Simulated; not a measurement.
## Electronic structure of BH₇OSi₂ in real space

```xyz
11

Si   -0.5867    1.8410    0.3767
B    -0.8204   -0.1818    0.6776
O    -0.0635   -0.9185    1.5467
Si    1.2102   -0.4480    2.5723
H     0.5368    2.1001   -0.5951
H    -0.2491    2.5943    1.6372
H    -1.8295    2.4549   -0.2052
H    -1.6590   -0.8034    0.0597
H     0.6490   -0.0823    3.9111
H     1.9582    0.7113    1.9881
H     2.1136   -1.6318    2.6992
```

These are results of RKS revPBE-D4/6-31G* in the program, not measurements.

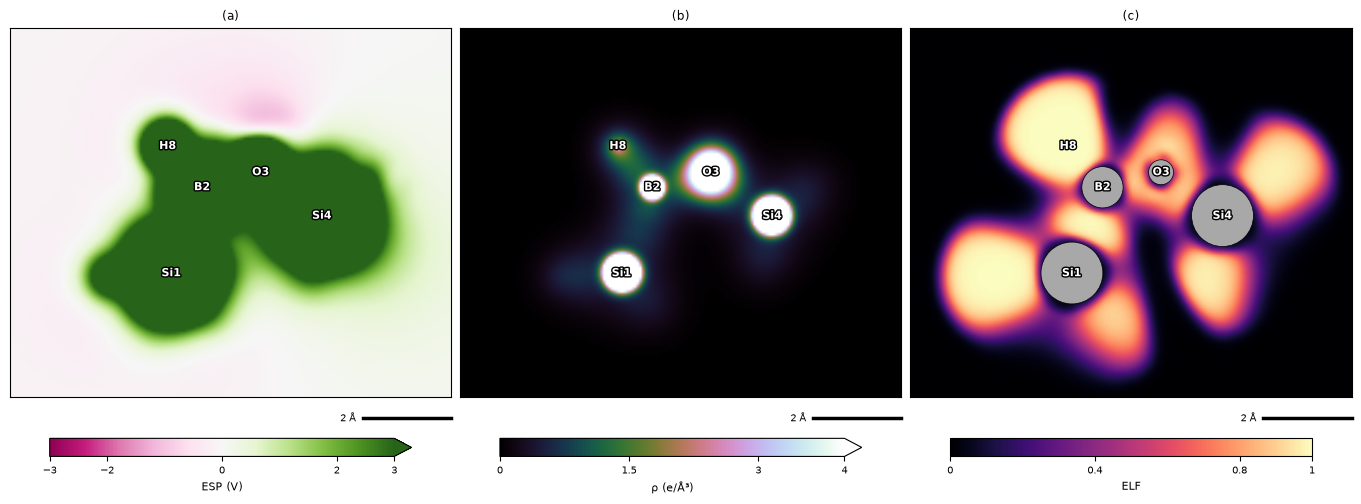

Figure 1. (a) molecular electrostatic potential; (b) electron density; (c) ELF on the plane of atoms O3, B2 and H8. Grey discs cover the atomic cores in the ELF map.

**What does the map show?**

- The section cuts through Si, B, O and H sites.
- B–O (1.37 Å): ρ at the midpoint is about 2 e/Å³; the ELF peaks at about 0.90 between the atoms (a shared but strongly polarised pair).
- Si–O (1.70 Å): ρ is about 1 e/Å³ halfway; the ELF peaks at about 0.85 between the atoms: a polar covalent bond.
- Si–B (2.06 Å): the density is about 0.76 e/Å³ at the midpoint; the ELF peaks at about 1 between the atoms (a shared electron pair).
- B–H (1.21 Å): ρ at the midpoint is about 1.2 e/Å³; the ELF climbs to about 1 towards the hydrogen, as it does in any bond to H (an ordinary covalent bond to hydrogen).
- The ELF also peaks beside O3, away from the bonds: lone-pair regions.
- In this plane, outside the dense part of the molecule, the potential is most negative (−1.1 V) near O3.

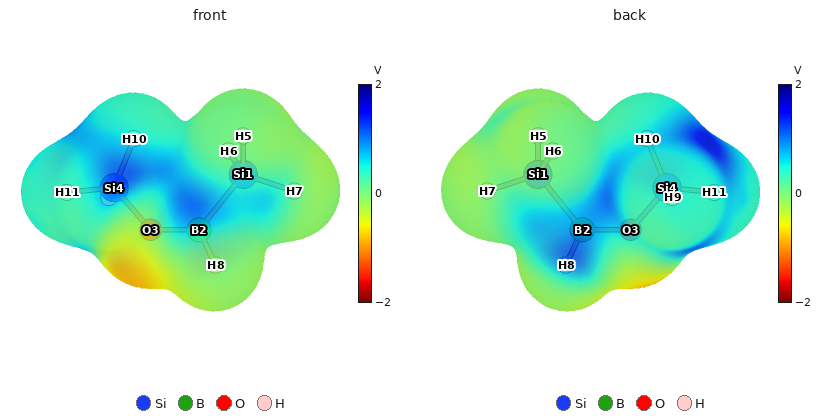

Figure 2. The molecular electrostatic potential painted on the density surface at 0.002 e/bohr³, seen from the front and from behind; the colour scale runs from red (negative) to blue (positive).

**Describe the electrostatic potential map.**

The most negative region (about −0.9 V, or −21 kcal/mol for a unit charge) lies over O3, the most positive (about +1.6 V, or +37 kcal/mol for a unit charge) over Si4.

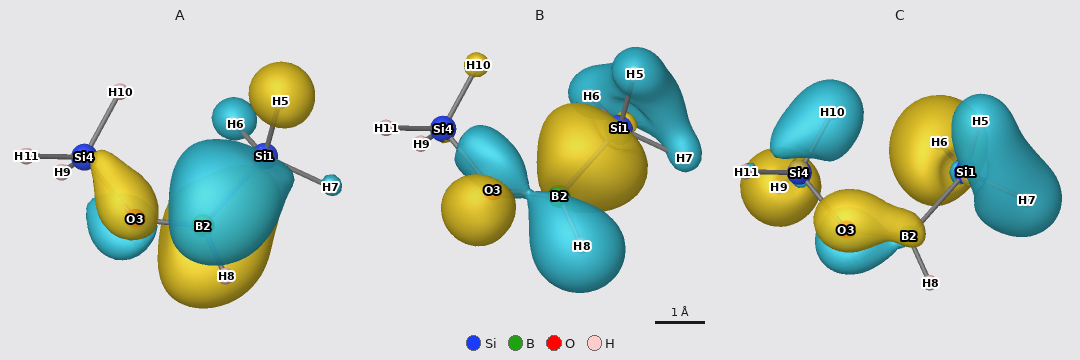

Figure 3. Three frontier orbitals at ±0.1 Å⁻³ᐟ² (yellow and cyan are the two phases), in no order.

**Order the three orbitals by energy and name them.**

C is the HOMO−1 (−8.03 eV). By Hirshfeld shares it lies mainly on Si1 (about 25 %), H6 (about 20 %), O3 (about 15 %), Si4 (about 10 %), H7 (about 10 %) and H9 (about 10 %). B is the HOMO (−6.17 eV). It lies mainly on Si1 (about 25 %), B2 (about 25 %), O3 (about 20 %) and H8 (about 15 %). A is the LUMO (−1.98 eV). By Hirshfeld shares it lies mainly on B2 (about 50 %), Si1 (about 20 %) and O3 (about 15 %).

**What is the HOMO–LUMO gap?**

4.19 eV between the orbital energies.

Run time: the revPBE-D4/6-31G* relaxation behind this (11 atoms in its input) needed 1.7 min of wall time on one thread of Arm Neoverse V1. The command was `dft run input.yaml --threads 1 --pin off --max-ram 2048MiB --backend cpu --events-out ev --progress --plain --runs-dir out`. The host was shared, so the time is rough. The program was a development build.
